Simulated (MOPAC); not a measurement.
# C2H5BO (SMILES B/C=C/O) at PM6-D3H4

Aim: the vertical ionisation energy of C2H5BO at PM6-D3H4, from 2 runs. 

Program for the calculation: MOPAC 23.2.5.

13 further runs of the same task are left out: 1 that didn't finish, 12 set aside as unsound or not needed.

## Step 1: The structure to begin with

C2H5BO: 9 atoms, total charge 0, spin state singlet. SMILES: `B/C=C/O`. Geometry: optimised at PM6-D3H4. This is a higher conformer, about 8 kJ/mol above the lowest found by a separate search.

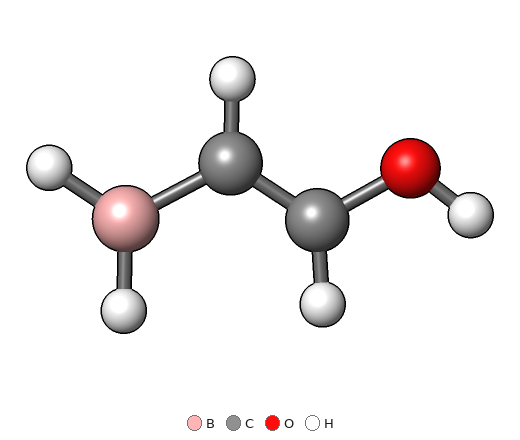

The structure, seen from a chosen angle (boron pink, carbon grey, oxygen red, hydrogen white).

## Step 2: The harmonic vibrations at PM6-D3H4

Contents of mol.mop:

```
FORCE THERMO PM6-D3H4 AUX(PRECISION=6) T=10M THREADS=1
C2H5BO
BC=CO
B -0.269220 1 0.918069 1 -1.348417 1
C 0.515137 1 0.029971 1 -0.377632 1
C -0.097559 1 -0.412927 1 0.728412 1
O 0.631085 1 -1.210162 1 1.582598 1
H 0.279040 1 1.304147 1 -2.326321 1
H -1.395971 1 1.193108 1 -1.097909 1
H 1.545574 1 -0.221450 1 -0.605131 1
H -1.121504 1 -0.212050 1 1.034321 1
H 0.117515 1 -1.498106 1 2.371127 1
```

The run is started by

```
$ mopac mol.mop
```

mol.out, cut to the lines that bear on the results:

```text
MOPAC v23.2.5
PM6-D3H4 CALCULATION RESULTS
[...]
           Empirical Formula: C2 H5 O B  =     9 atoms
      MOLECULAR POINT GROUP   :   Cs
[...]
 DIPOLE           X         Y         Z       TOTAL
 POINT-CHG.    -0.404     2.137     0.001     2.175
 HYBRID         1.021     0.432     0.000     1.109
 SUM            0.617     2.569     0.002     2.642
          GRADIENT NORM =   0.09309
[...]
          ZERO POINT ENERGY      39.951 KCAL/MOL
[...]
 FREQUENCY           183.31         B 1 -- C 2         +34.6% (191.9%)      0.0%
[...]
 FREQUENCY           231.60         B 1 -- H 5         +32.3% (145.4%)      0.0%
[...]
 FREQUENCY          2717.86         C 3 -- H 8         +92.2% ( 97.4%)     99.9%
[...]
 FREQUENCY          2758.72         C 2 -- H 7         +94.0% ( 97.8%)     99.8%
[...]
 FREQUENCY          2874.65         B 1 -- H 6         +55.1% ( 74.0%)     96.1%
[...]
 FREQUENCY          2942.40         B 1 -- H 5         +54.4% ( 75.5%)     98.0%
[...]
   TEMP. (K)   PARTITION FUNCTION   H.O.F.    ENTHALPY  HEAT CAPACITY ENTROPY
                                   KCAL/MOL   CAL/MOLE    CAL/K/MOL  CAL/K/MOL
 298.00  VIB.     0.5114D+01                  1552.9838    11.4737     8.4544
         ROT.     0.3213D+05                   888.2803     2.9808    23.6030
         INT.     0.1643D+06                  2441.2641    14.4545    32.0574
         TRA.     0.4037D+27                  1480.4672     4.9680    37.9806
         TOT.                      -12.962    3921.7313    19.4225    70.0380
 200.00  VIB.     0.2241D+01                   628.7594     7.4405     4.7470
         ROT.     0.1766D+05                   596.1613     2.9808    22.4143
[...]
           FORCE CONSTANT IN CARTESIAN COORDINATES (Millidynes/A)
    ATOM   CHEMICAL       X               Y               Z
   NUMBER   SYMBOL  FORCE CONSTANT  FORCE CONSTANT  FORCE CONSTANT
      1       B        7.499200        7.768227        1.761285
      2       C        9.055257       11.231905        1.683261
      3       C        8.719041       12.089570        2.047220
      4       O        6.854204        3.942536        0.255274
      5       H        1.501428        3.678352        0.217664
      6       H        1.559317        3.616090        0.217673
      7       H        1.423699        3.509234        0.363811
      8       H        1.435495        3.587033        0.342615
      9       H        1.653819        2.793213        0.073775
[...]
 * JOB ENDED NORMALLY *
[...]
```

Run time: 0.06 s. Hardware: 1 thread of Intel Xeon 6975P-C (Granite Rapids), shared host.

## Step 3: The doublet cation: the energy at PM6-D3H4

Contents of run.mop:

```
PM6-D3H4 CHARGE=1 UHF 1SCF DISP AUX(PRECISION=6) T=10M THREADS=1
job C2H5BO

B     -0.269220 +1     0.918069 +1    -1.348417 +1
C      0.515137 +1     0.029971 +1    -0.377632 +1
C     -0.097559 +1    -0.412927 +1     0.728412 +1
O      0.631085 +1    -1.210162 +1     1.582598 +1
H      0.279040 +1     1.304147 +1    -2.326321 +1
H     -1.395971 +1     1.193108 +1    -1.097909 +1
H      1.545574 +1    -0.221450 +1    -0.605131 +1
H     -1.121504 +1    -0.212050 +1     1.034321 +1
H      0.117515 +1    -1.498106 +1     2.371127 +1
```

The run is started by

```
$ mopac run.mop
```

run.out, cut to the lines that bear on the results:

```text
MOPAC v23.2.5
PM6-D3H4 CALCULATION RESULTS
[...]
           Empirical Formula: C2 H5 O B  =     9 atoms
      MOLECULAR POINT GROUP   :   Cs
[...]
     SCF FIELD WAS ACHIEVED
[...]
                              SUM =        204.52458 KCAL/MOL = FINAL HEAT OF FORMATION
          TOTAL ENERGY            =       -649.03581 EV
          ELECTRONIC ENERGY       =      -1899.47379 EV
          CORE-CORE REPULSION     =       1250.43798 EV
          COSMO AREA              =        103.41 SQUARE ANGSTROMS
          COSMO VOLUME            =         85.97 CUBIC ANGSTROMS
          IONIZATION POTENTIAL    =         16.193478 EV
          ALPHA SOMO LUMO (EV)    =        -16.195 -6.804
          BETA  SOMO LUMO (EV)    =        -16.193 -9.017
          NO. OF ALPHA ELECTRONS  =         11
          NO. OF BETA  ELECTRONS  =         10
          MOLECULAR WEIGHT        =         55.8709         POINT GROUP:  Cs
[...]
              NET ATOMIC CHARGES AND DIPOLE CONTRIBUTIONS
  ATOM NO.   TYPE          CHARGE      No. of ELECS.   s-Pop       p-Pop
    1          B           0.200579        2.7994     1.12965     1.66977
    2          C          -0.152060        4.1521     1.20121     2.95085
    3          C           0.220539        3.7795     1.16632     2.61314
    4          O          -0.133783        6.1338     1.82881     4.30498
    5          H           0.065622        0.9344     0.93438
    6          H           0.042586        0.9574     0.95741
    7          H           0.215338        0.7847     0.78466
    8          H           0.195553        0.8044     0.80445
    9          H           0.345626        0.6544     0.65437
 DIPOLE           X         Y         Z       TOTAL
 POINT-CHG.    -1.601     0.100     0.824     1.803
 HYBRID         0.376    -0.818     1.110     1.429
 SUM           -1.225    -0.718     1.933     2.398
[...]
                    (S**2)  =    0.780180
[...]
 * JOB ENDED NORMALLY *
[...]
```

It took 0.04 s on 1 thread of Intel Xeon 6975P-C (Granite Rapids), shared host.

## Step 4: Summary of results

At PM6-D3H4:

| quantity | value |
| --- | --- |
| run 2, PM6-D3H4: heat of formation | -13.0 kcal/mol |
| run 2, PM6-D3H4: lowest harmonic wavenumber | 183 cm⁻¹ |
| run 2, PM6-D3H4: highest harmonic wavenumber | 2942 cm⁻¹ |
| run 2, PM6-D3H4: zero-point energy | 167.2 kJ/mol |
| doublet cation: total energy | -23.85163 Eh |
| doublet cation: HOMO energy (over α and β) | -16.19 eV |
| doublet cation: LUMO energy (over α and β) | -9.02 eV |
| doublet cation: dispersion energy | -1.76 kJ/mol |
| doublet cation: heat of formation | 204.5 kcal/mol |
| doublet cation: ⟨S²⟩ | 0.780 |
| vertical ionisation energy (to the doublet cation) | 9.431 eV |

What this shows: Removing an electron at fixed nuclei costs 9.43 eV (910 kJ/mol). All 21 modes (run 2, PM6-D3H4) are real, so the shape is a minimum at this level.
